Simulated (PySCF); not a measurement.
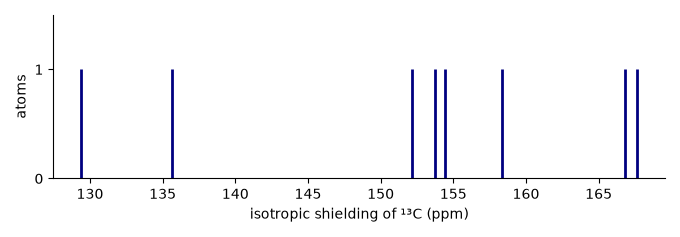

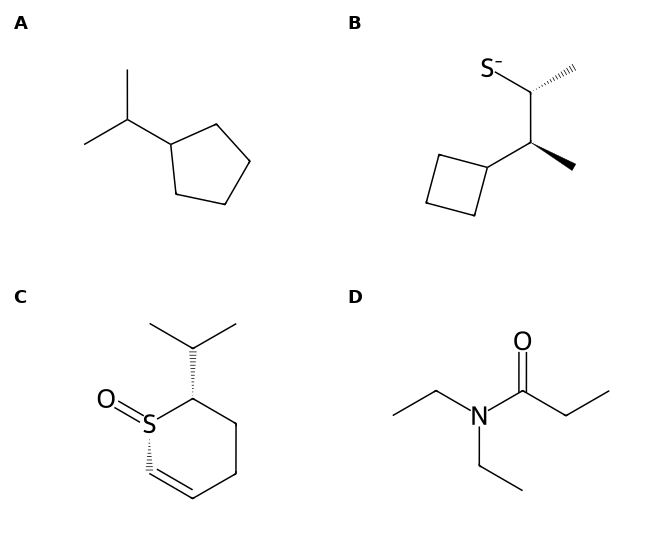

The sticks are computed shieldings of one of the molecules, for one fixed geometry (GFN2-xTB) with near-equal lines merged to their mean. Low shielding means a high chemical shift. Method: GIAO PBE0/pcSseg-1 NMR shielding, non-relativistic, gas phase (PySCF 2.14.0).

### Which molecule gives this pattern?

B, `C[C@@H]([S-])[C@@H](C)C1CCC1`. Its 8 C atoms give lines at 129.4, 135.7, 152.1, 153.7, 154.4, 158.4, 166.8, 167.7 ppm.

Cost: 4 timed runs behind this (PBE0/pcSseg-1 NMR shielding; inputs of 24 atoms) took 38 to 65 s of wall time each, on one thread (processor not recorded).
